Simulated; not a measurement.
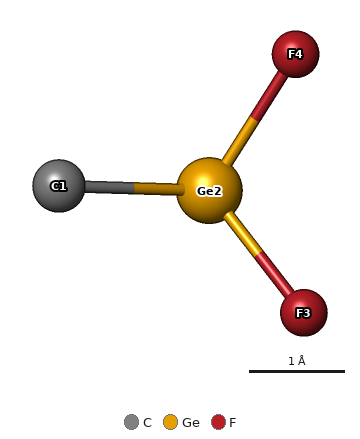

The starting structure (ball-and-stick view, seen at a tilt; atoms are numbered from 1 in the order of the input). Sticks mark near contacts.

**Run report: CF₂Ge, geometry relaxation**

System: CF₂Ge.
Method: PBE0/def2-SVP, RKS.

Figures and captions count atoms from 1; the log counts them from 0 in places.

The program's output
```
The last accepted step is kept in runs//last_step.txt (removed where the run ends without a failure and the disk answers)
Functional definition: PBE0
  name "PBE0"
  parameter a = 0.25
  parameter kappa = 0.804
  parameter beta = 0.06672455060314922
  exchange = (1 - a)*pbe_x(kappa = kappa, mu = beta*pi^2/3) + a*exact_x
  correlation = pbe_c(beta = beta)
779 factors; integrals over basis functions are off by at most 3.1e-4 eV
mean field evaluation 1: about -62953.6295 eV, gradient 4.6e1 eV
mean field evaluation 2: about -62945.4478 eV, gradient 8.0e1 eV
mean field evaluation 4: about -62957.5173 eV, gradient 7.2e0 eV
mean field evaluation 8: about -62957.6974 eV, gradient 1.1e-1 eV
mean field evaluation 16: about -62957.6974 eV, gradient 2.7e-4 eV
mean field -62957.69744385 eV, -2313.6527068016 hartree, gradient 1.7e-5 eV, S^2 0.000000; 2 other end points of the search recorded, 0 dependent functions left out
the calculation of the forces begins
reference -62957.69746233 eV, -2313.6527074805 hartree; 28, 28 occupied and 46, 46 virtual orbitals, 779 factors
relax step   1: F+E_penalty+E_count = -62957.69744385 eV  Δ(F+E_penalty+E_count) = +0.000e0 eV  max|allowed force component| = 7.446e-1 eV/Å  Δτ_max = 0.0000 Å  (56 SCF iters, accepted)
these checks for a lower state are left out or cut short: starts, cluster_reference, orbital_swaps, neighbouring_geometries, increment
779 factors; integrals over basis functions are off by at most 2.9e-4 eV
mean field evaluation 32: about -62957.9817 eV, gradient 4.9e-4 eV
mean field -62957.98167460 eV, -2313.6631520889 hartree, gradient 1.3e-5 eV, S^2 0.000000; 0 other end points of the search recorded, 0 dependent functions left out
the calculation of the forces begins
reference -62957.98169317 eV, -2313.6631527713 hartree; 28, 28 occupied and 46, 46 virtual orbitals, 779 factors
relax step   2: F+E_penalty+E_count = -62957.98167460 eV  Δ(F+E_penalty+E_count) = -2.842e-1 eV  max|allowed force component| = 9.211e-1 eV/Å  Δτ_max = 0.1846 Å  (40 SCF iters, accepted)
these checks for a lower state are left out or cut short: starts, cluster_reference, orbital_swaps, neighbouring_geometries, increment
779 factors; integrals over basis functions are off by at most 2.7e-4 eV
mean field -62958.14772629 eV, -2313.6692543758 hartree, gradient 1.2e-5 eV, S^2 0.000000; 0 other end points of the search recorded, 0 dependent functions left out
the calculation of the forces begins
reference -62958.14774500 eV, -2313.6692550635 hartree; 28, 28 occupied and 46, 46 virtual orbitals, 779 factors
relax step   3: F+E_penalty+E_count = -62958.14772629 eV  Δ(F+E_penalty+E_count) = -1.661e-1 eV  max|allowed force component| = 2.376e-1 eV/Å  Δτ_max = 0.2000 Å  (38 SCF iters, accepted)
these checks for a lower state are left out or cut short: starts, cluster_reference, orbital_swaps, neighbouring_geometries, increment
779 factors; integrals over basis functions are off by at most 3.0e-4 eV
mean field -62958.16882223 eV, -2313.6700296375 hartree, gradient 1.0e-5 eV, S^2 0.000000; 0 other end points of the search recorded, 0 dependent functions left out
the calculation of the forces begins
reference -62958.16884118 eV, -2313.6700303340 hartree; 28, 28 occupied and 46, 46 virtual orbitals, 779 factors
relax step   4: F+E_penalty+E_count = -62958.16882223 eV  Δ(F+E_penalty+E_count) = -2.110e-2 eV  max|allowed force component| = 2.883e-1 eV/Å  Δτ_max = 0.1138 Å  (35 SCF iters, accepted)
these checks for a lower state are left out or cut short: starts, cluster_reference, orbital_swaps, neighbouring_geometries, increment
779 factors; integrals over basis functions are off by at most 3.0e-4 eV
mean field -62958.17041577 eV, -2313.6700881988 hartree, gradient 1.6e-5 eV, S^2 0.000000; 0 other end points of the search recorded, 0 dependent functions left out
the calculation of the forces begins
reference -62958.17043471 eV, -2313.6700888950 hartree; 28, 28 occupied and 46, 46 virtual orbitals, 779 factors
relax step   5: F+E_penalty+E_count = -62958.17041577 eV  Δ(F+E_penalty+E_count) = -1.594e-3 eV  max|allowed force component| = 2.912e-1 eV/Å  Δτ_max = 0.0349 Å  (33 SCF iters, accepted)
these checks for a lower state are left out or cut short: starts, cluster_reference, orbital_swaps, neighbouring_geometries, increment
779 factors; integrals over basis functions are off by at most 3.0e-4 eV
mean field evaluation 64: about -62958.1723 eV, gradient 1.5e-5 eV
mean field -62958.17234811 eV, -2313.6701592110 hartree, gradient 1.5e-5 eV, S^2 0.000000; 0 other end points of the search recorded, 0 dependent functions left out
the calculation of the forces begins
reference -62958.17236706 eV, -2313.6701599075 hartree; 28, 28 occupied and 46, 46 virtual orbitals, 779 factors
relax step   6: F+E_penalty+E_count = -62958.17234811 eV  Δ(F+E_penalty+E_count) = -1.932e-3 eV  max|allowed force component| = 6.972e-3 eV/Å  Δτ_max = 0.0139 Å  (34 SCF iters, accepted)
```

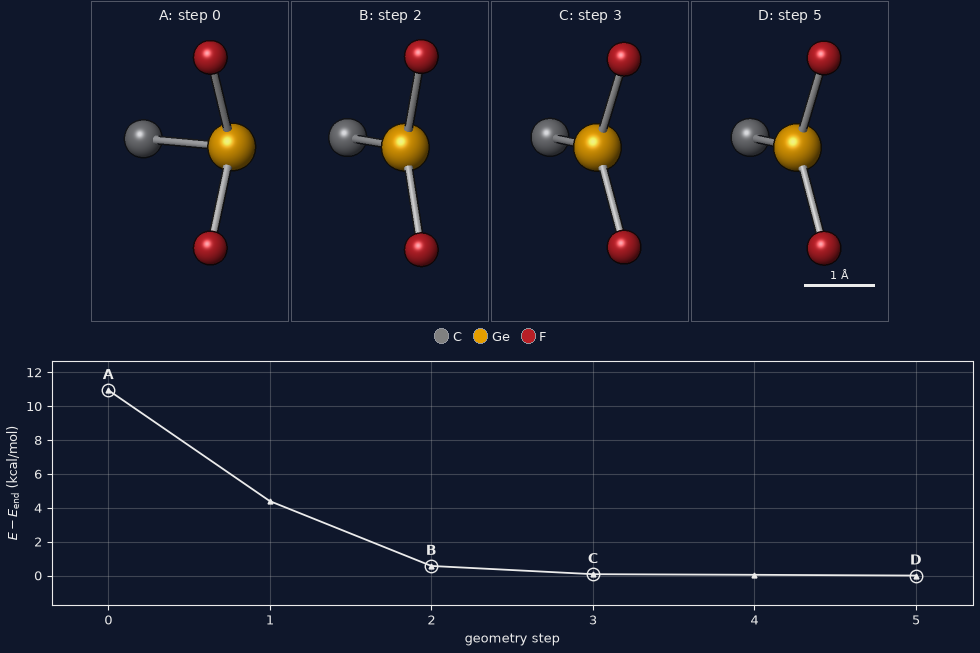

Frames of the relaxation (ball-and-stick view, seen at an oblique angle) above the curves, on which the letters mark them (the first geometry is step 0 here and step 1 in the log).

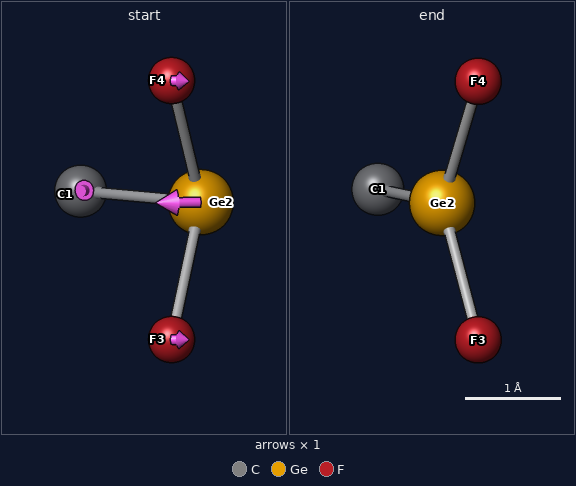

Before (left) and after (right) the relaxation, at one scale (ball-and-stick view, seen at an oblique angle). The pink arrows give the displacements, at true length. The energy falls by 11.0 kcal/mol in 5 geometry steps. The largest force component goes from 0.74 to 0.007 eV/Å. Ge2 moves most after the best rigid fit: 0.50 Å. Largest moves by element: Ge 0.50 Å, C 0.26 Å, F 0.21 Å. Distances before and after: C1–Ge2 1.892 → 1.873 Å, Ge2–F3 1.728 → 1.723 Å. Among the angles that change: C1–Ge2–F3 108.5° → 127.6°. (Atoms are counted from 1 in the order of the input.)

```
779 factors; integrals over basis functions are off by at most 3.0e-4 eV
mean field -62958.17234811 eV, -2313.6701592110 hartree, gradient 1.5e-5 eV, S^2 0.000000; 3 other end points of the search recorded, 0 dependent functions left out
the calculation of the forces begins
reference -62958.17236706 eV, -2313.6701599075 hartree; 28, 28 occupied and 46, 46 virtual orbitals, 779 factors
Total energy: -62958.17236706 eV, -2313.6701599075 hartree
Atom 0 at    -0.318098     0.346053     0.636586 Å, force    -0.000006    -0.000023    -0.000109 eV/Å
Atom 1 at     0.098602    -0.320061    -1.064171 Å, force    -0.000875     0.001467     0.003890 eV/Å
Atom 2 at    -0.375920    -1.829052    -1.748249 Å, force    -0.003461    -0.006972    -0.000395 eV/Å
Atom 3 at     1.040716     0.441060    -2.290265 Å, force     0.004342     0.005528    -0.003386 eV/Å
Dipole moment:     0.006998    -0.011126    -0.028305 e Å
```

Trajectory as extended XYZ (Å, eV, eV/Å), 6 frames, from step=1 to step=6
```
4
Properties=species:S:1:pos:R:3:forces:R:3 step=1 energy=-62957.69744
C    -0.1314    0.2042    0.5303   -0.4171   0.4227   0.6800
Ge   -0.2896   -0.1397   -1.3231    0.7446  -0.3885   0.3063
F    -0.2766   -1.8506   -1.5651   -0.2967  -0.2318  -0.4425
F     1.1429    0.4241   -2.1082   -0.0308   0.1975  -0.5437
4
Properties=species:S:1:pos:R:3:forces:R:3 step=2 energy=-62957.98168
C    -0.2196    0.2875    0.6487   -0.1846  -0.0312  -0.6131
Ge   -0.1509   -0.2010   -1.2178    0.9211  -0.4915   0.3426
F    -0.3187   -1.8886   -1.6705   -0.0379   0.7901   0.0086
F     1.1345    0.4402   -2.2265   -0.6985  -0.2674   0.2618
4
Properties=species:S:1:pos:R:3:forces:R:3 step=3 energy=-62958.14773
C    -0.2828    0.3259    0.6444   -0.0453  -0.0231  -0.2149
Ge    0.0066   -0.2760   -1.1199    0.2229  -0.0965   0.1773
F    -0.3584   -1.8584   -1.7201    0.0222   0.2376  -0.0237
F     1.0799    0.4465   -2.2704   -0.1998  -0.1180   0.0613
4
Properties=species:S:1:pos:R:3:forces:R:3 step=4 energy=-62958.16882
C    -0.3188    0.3488    0.6463   -0.0234   0.0339   0.0809
Ge    0.0913   -0.3129   -1.0536    0.0822  -0.1202  -0.2883
F    -0.3629   -1.8197   -1.7618   -0.0383   0.0289   0.1071
F     1.0358    0.4218   -2.2970   -0.0205   0.0574   0.1003
4
Properties=species:S:1:pos:R:3:forces:R:3 step=5 energy=-62958.17042
C    -0.3172    0.3439    0.6300    0.0210  -0.0318  -0.0781
Ge    0.1029   -0.3249   -1.0730   -0.0757   0.1168   0.2912
F    -0.3841   -1.8345   -1.7384    0.0020  -0.0832  -0.0969
F     1.0437    0.4535   -2.2847    0.0527  -0.0019  -0.1163
4
Properties=species:S:1:pos:R:3:forces:R:3 step=6 energy=-62958.17235
C    -0.3181    0.3461    0.6366    0.0000   0.0000  -0.0001
Ge    0.0986   -0.3201   -1.0642   -0.0009   0.0015   0.0039
F    -0.3759   -1.8291   -1.7482   -0.0035  -0.0070  -0.0004
F     1.0407    0.4411   -2.2903    0.0043   0.0055  -0.0034
```

This output came from the following input.

Input file
```yaml
crystal:
  periodic: [false, false, false]
  atoms:
    - {symbol: C, position_ang: [-0.131400, 0.204200, 0.530300]}
    - {symbol: Ge, position_ang: [-0.289600, -0.139700, -1.323100]}
    - {symbol: F, position_ang: [-0.276600, -1.850600, -1.565100]}
    - {symbol: F, position_ang: [1.142900, 0.424100, -2.108200]}
basis:
  gaussian:
    orbitals: def2-SVP
hamiltonian:
  xc: {name: PBE0}
relax: {}
```

Launched with:
```bash
dft run in.yaml --threads 1 --pin off --max-ram 3480MiB --events-out events.jsonl --progress --plain --runs-dir runs
```

Key numbers

| quantity | value |
| --- | --- |
| outcome | converged |
| total energy | −2313.670160 hartree |
| basis functions | 74 |
| largest force | 0.008 eV/Å |
| SCF solution under orbital rotations | stable |
| dipole moment | 0.15 D |
| hardware | 1 thread of Arm Neoverse V1, 24 GiB of memory available, shared host |
| wall time | 21 s |
| peak memory | 0.15 GiB |
